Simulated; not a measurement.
# Amorphous 76HfO₂-24Y₂O₃ (mol %): density of states by PBEsol, PBE, r²SCAN and HSE06

Amorphous 76HfO₂-24Y₂O₃ (mol %). The cell has 87 atoms. It was melted and quenched with a classical force field, with Zr and Er in place of Hf and Y, then relaxed with PBE. The same atoms were then run with PBEsol, PBE, r²SCAN and HSE06, each at the Γ point alone. Each curve has its zero at its own highest filled level.

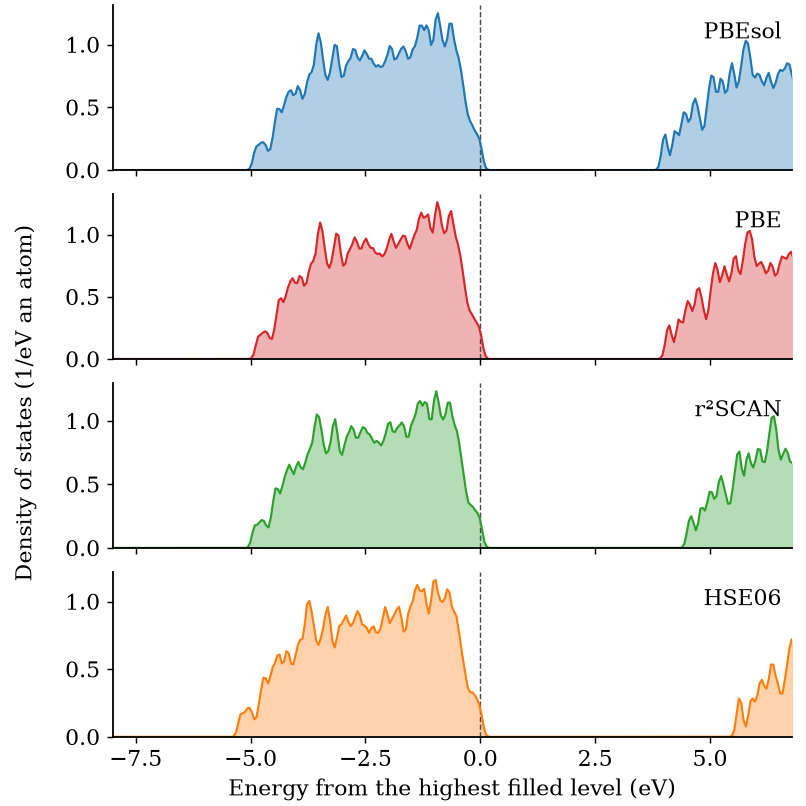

| functional | gap (eV) |
| --- | --- |
| PBEsol | 3.99 |
| PBE | 4.07 |
| r²SCAN | 4.55 |
| HSE06 | 5.62 |

From PBEsol to HSE06 the gap grows by 1.63 eV, from 3.99 to 5.62 eV. Spin–orbit coupling is left out.

Values given without a source come from calculations.

What the underlying runs cost (SCF and DOS, Y12Hf19O56, 87 atoms, k-mesh 1×1×1), all on 4 threads of Intel Xeon 6975P-C (Granite Rapids), shared host:

| level | cutoff | wall time |
| --- | --- | --- |
| PBE | 420 eV | 15 s |
| HSE06 | 420 eV | 5 min |
| r2SCAN | 500 eV | 31 s |
| PBEsol | 420 eV | 16 s |
